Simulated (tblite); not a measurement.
**C2F2S (SMILES FC(F)=C=S) at GFN1-xTB**

Aim: the electronic atomisation energy of C2F2S at GFN1-xTB, from 4 runs. 

The results are computed with tblite 0.8.0.

11 further runs of the same task are left out: 11 set aside as unsound or not needed.

**1. The system as given**

C2F2S has 5 atoms, charge 0, and is taken as a singlet. As SMILES, `FC(F)=C=S`. Geometry: relaxed at GFN2-xTB.

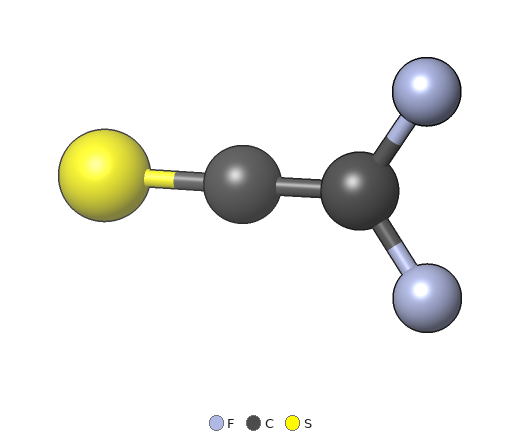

The structure, seen from a chosen angle (fluorine light blue, carbon dark grey, sulfur yellow).

**2. Energy and gradient at GFN1-xTB**

xtb_job.py reads:

```python
import json
import numpy as np
from tblite.interface import Calculator

symbols = ["F", "C", "F", "C", "S"]
numbers = np.array([9, 6, 9, 6, 16])
positions = np.array([  # bohr
    [2.782716, -1.458510, 0.607075],
    [0.391136, -0.651596, 0.657039],
    [-0.866496, -1.657743, 2.600981],
    [-0.574817, 0.955880, -0.951968],
    [-1.732520, 2.811969, -2.913126],
])

calculator = Calculator("GFN1-xTB", numbers, positions, charge=0, uhf=0)
calculator.set("verbosity", 0)
calculator.set("accuracy", 0.1)
calculator.add("spin-polarization", 1.0)
wfn = calculator.singlepoint()

print(f"E(total): {wfn.get('energy') * 627.5095:.8f} kcal/mol")
eps = np.atleast_2d(wfn.get("orbital-energies")) * 27.211386
occ = np.atleast_2d(wfn.get("orbital-occupations"))
filled = occ.sum(axis=0) if eps.shape[0] == 1 else occ[0]
homo = np.nonzero(filled > 0.5)[0].max()
print(f"HOMO {eps[0, homo]:.4f} eV")
if homo + 1 < eps.shape[1]:
    print(f"LUMO {eps[0, homo + 1]:.4f} eV, gap {eps[0, homo + 1] - eps[0, homo]:.4f} eV")
mu = wfn.get("dipole") * 2.541746
print(f"Dipole moment: {np.linalg.norm(mu):.4f} D, components " + " ".join(f"{c:.4f}" for c in mu))
q = wfn.get("charges")
g = wfn.get("gradient")
print("atom     charge      dE/dx        dE/dy        dE/dz   (Eh/bohr)")
for i, s in enumerate(symbols):
    print(f"{s:<2}{i + 1:<3} {q[i]:9.4f} {g[i, 0]:12.7f} {g[i, 1]:12.7f} {g[i, 2]:12.7f}")
print(f"gradient norm {np.linalg.norm(g):.6f} Eh/bohr")
out = {k: np.asarray(wfn.get(k)).tolist() for k in ("energy", "gradient", "charges", "dipole", "orbital-energies", "orbital-occupations")}
out.update(symbols=symbols, positions=(positions * 0.529177210903).tolist())
json.dump(out, open("results.json", "w"))
```

Run with:

```sh
$ python xtb_job.py
```

The log of the run:

```text
E(total): -11363.83431342 kcal/mol
HOMO -11.4144 eV
LUMO -9.9169 eV, gap 1.4975 eV
Dipole moment: 1.6721 D, components -0.6624 1.0642 -1.1066
atom     charge      dE/dx        dE/dy        dE/dz   (Eh/bohr)
F 1     -0.2262    0.0052148   -0.0026650    0.0009896
C 2      0.4025   -0.0031004    0.0050916   -0.0054057
F 3     -0.2263   -0.0017485   -0.0030361    0.0047860
C 4      0.0780   -0.0045404    0.0073950   -0.0072478
S 5     -0.0280    0.0041745   -0.0067854    0.0068779
gradient norm 0.019334 Eh/bohr
```

Run time: 0.24 s. Hardware: 1 thread of Intel Xeon at 2.70GHz, shared host.

**3. The C atom: a single-point energy at GFN1-xTB**

run.py reads:

```python
import json
import numpy as np
from tblite.interface import Calculator

symbols = ["C"]
numbers = np.array([6])
positions = np.array([  # bohr
    [0.000000, 0.000000, 0.000000],
])

tb = Calculator("GFN1-xTB", numbers, positions, charge=0, uhf=2)
tb.set("accuracy", 0.1)
tb.add("spin-polarization", 1.0)
wfn = tb.singlepoint()

print(f"E(total): {wfn.get('energy') * 2625.4996:.8f} kJ/mol")
eps = np.atleast_2d(wfn.get("orbital-energies")) * 27.211386
occ = np.atleast_2d(wfn.get("orbital-occupations"))
filled = occ.sum(axis=0) if eps.shape[0] == 1 else occ[0]
homo = np.nonzero(filled > 0.5)[0].max()
print("  MO   occupation   energy/eV")
for i in range(max(0, homo - 4), min(eps.shape[1], homo + 5)):
    print(f"{i + 1:4d} {filled[i]:10.4f} {eps[0, i]:12.4f}")
mu = wfn.get("dipole") * 2.541746
print(f"dipole: {np.linalg.norm(mu):.4f} D, components " + " ".join(f"{c:.4f}" for c in mu))
q = wfn.get("charges")
print("Charges:", " ".join(f"{s}{i + 1}={c:+.4f}" for i, (s, c) in enumerate(zip(symbols, q))))
out = {k: np.asarray(wfn.get(k)).tolist() for k in ("energy", "gradient", "charges", "dipole", "orbital-energies", "orbital-occupations")}
out.update(symbols=symbols, positions=(positions * 0.529177210903).tolist())
json.dump(out, open("results.json", "w"))
```

Run the same way, it converges to -1.78467 Eh (log not shown).

**4. The F atom: a single-point energy at GFN1-xTB**

run.py reads:

```python
"""GFN1-xTB single point with ASE"""
import json
import numpy as np
from ase import Atoms
from ase.units import Bohr
from tblite.ase import TBLite
from ase.units import kJ, mol as mol_
from ase.units import Debye

mol = Atoms(["F"], positions=Bohr * np.array([
    [0.000000, 0.000000, 0.000000],
]))
start = mol.get_positions()

mol.calc = TBLite(
    method="GFN1-xTB",
    multiplicity=2,
    accuracy=0.1,
    spin_polarization=1.0,
)
print(f"Potential energy: {mol.get_potential_energy() / (kJ / mol_):.6f} kJ/mol")
print(f"Dipole: {np.linalg.norm(mol.get_dipole_moment()) / Debye:.4f} D")
print("Charges:", np.round(mol.get_charges(), 4))
json.dump(dict(energy=mol.get_potential_energy(), forces=mol.get_forces().tolist(), dipole=mol.get_dipole_moment().tolist(), charges=mol.get_charges().tolist(),
               symbols=mol.get_chemical_symbols(), start=start.tolist(), final=mol.positions.tolist()), open("results.json", "w"))
```

Run with:

```sh
$ python run.py
```

The log of the run:

```text
------------------------------------------------------------
  cycle        total energy    energy error   density error
------------------------------------------------------------
      1     -5.011907353187  -5.0119074E+00   5.0000000E-01
      2     -5.011907353187   0.0000000E+00   3.0000000E-01
      3     -5.011907353187   0.0000000E+00   1.7998200E-05
      4     -5.011907353187   0.0000000E+00   1.3988810E-14
------------------------------------------------------------

 total:                                   0.001 sec
Potential energy: -13158.760945 kJ/mol
Dipole: 0.0000 D
Charges: [0.]
```

Run time: 0.28 s. Hardware: 1 thread of Intel Xeon at 2.70GHz, shared host.

**5. The S atom: a single-point energy at GFN1-xTB**

script.py reads:

```python
import json
import numpy as np
from tblite.interface import Calculator

symbols = ["S"]
numbers = np.array([16])
positions = np.array([
    [0.000000, 0.000000, 0.000000],
]) / 0.529177210903  # angstrom to bohr

xtb = Calculator("GFN1-xTB", numbers, positions, charge=0, uhf=2)
xtb.set("accuracy", 0.1)
xtb.add("spin-polarization", 1.0)
sp = xtb.singlepoint()

print(f"total energy: {sp.get('energy') * 627.5095:.8f} kcal/mol")
eps = np.atleast_2d(sp.get("orbital-energies")) * 27.211386
occ = np.atleast_2d(sp.get("orbital-occupations"))
filled = occ.sum(axis=0) if eps.shape[0] == 1 else occ[0]
homo = np.nonzero(filled > 0.5)[0].max()
print("  MO   occupation   energy/eV")
for i in range(max(0, homo - 4), min(eps.shape[1], homo + 5)):
    print(f"{i + 1:4d} {filled[i]:10.4f} {eps[0, i]:12.4f}")
mu = sp.get("dipole") * 2.541746
print(f"Dipole moment: {np.linalg.norm(mu):.4f} D, components " + " ".join(f"{c:.4f}" for c in mu))
q = sp.get("charges")
print("Charges:", " ".join(f"{s}{i + 1}={c:+.4f}" for i, (s, c) in enumerate(zip(symbols, q))))
out = {k: np.asarray(sp.get(k)).tolist() for k in ("energy", "gradient", "charges", "dipole", "orbital-energies", "orbital-occupations")}
out.update(symbols=symbols, positions=(positions * 0.529177210903).tolist())
json.dump(out, open("results.json", "w"))
```

Run the same way, it converges to -3.56511 Eh (log not shown).

**6. Summary of results**

Level: GFN1-xTB.

| quantity | value |
| --- | --- |
| molecule: total energy | -18.10942 Eh |
| molecule: dipole moment | 1.67 D |
| molecule: HOMO energy | -11.41 eV |
| molecule: LUMO energy | -9.92 eV |
| molecule: HOMO–LUMO gap | 1.50 eV |
| molecule: largest force on an atom | 0.581 eV/Å |
| C atom: total energy | -1.78467 Eh |
| C atom: dipole moment | 0.00 D |
| C atom: HOMO energy (as the program lists it) | -11.29 eV |
| C atom: largest force on an atom | 0.000 eV/Å |
| F atom: total energy | -5.01191 Eh |
| F atom: dipole moment | 0.00 D |
| F atom: largest force on an atom | 0.000 eV/Å |
| S atom: total energy | -3.56511 Eh |
| S atom: dipole moment | 0.00 D |
| S atom: HOMO energy (as the program lists it) | -12.96 eV |
| S atom: LUMO energy (as the program lists it) | -2.37 eV |
| S atom: largest force on an atom | 0.000 eV/Å |
| electronic atomisation energy | 25.882 eV |

What this shows: Taking the molecule apart into free atoms costs 25.88 eV (597 kcal/mol), before zero-point energy and without spin-orbit coupling. The largest force (molecule) is 0.58 eV/Å: the shape isn't a stationary point for this species at this level. Tight-binding and semi-empirical models aren't fitted to free atoms, so this value can be far from the true one.
